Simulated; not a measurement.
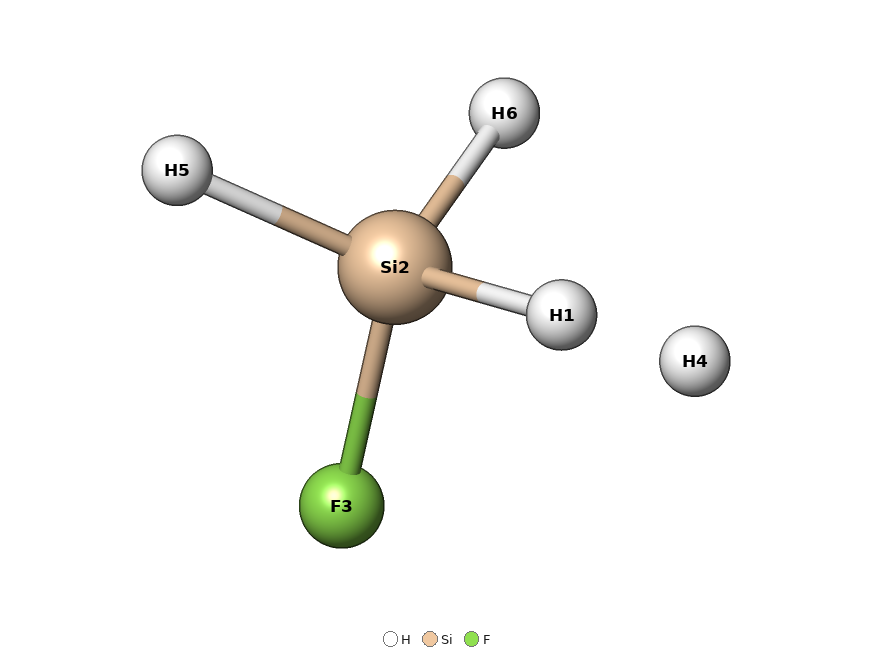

The species is neutral and a spin doublet. Sticks follow a distance rule. Harmonic vibrations computed with UKS PBE0-D4/def2-TZVP at a stationary point of the same level.

Question: How many imaginary frequencies does it have?

Answer: A first-order saddle point: one imaginary frequency, 801i cm⁻¹.

Question: List the wavenumbers.

Answer: 12 modes: 801i, 153, 255, 717, 767, 881, 935, 973, 995, 1330, 2233, 2250 cm⁻¹.

Time and hardware: the PBE0-D4/def2-TZVP vibrational analysis behind this (6 atoms in its input) took 30 s (wall time) on 2 threads of Intel Xeon Platinum 8488C. The host was shared, and the program was a development build.
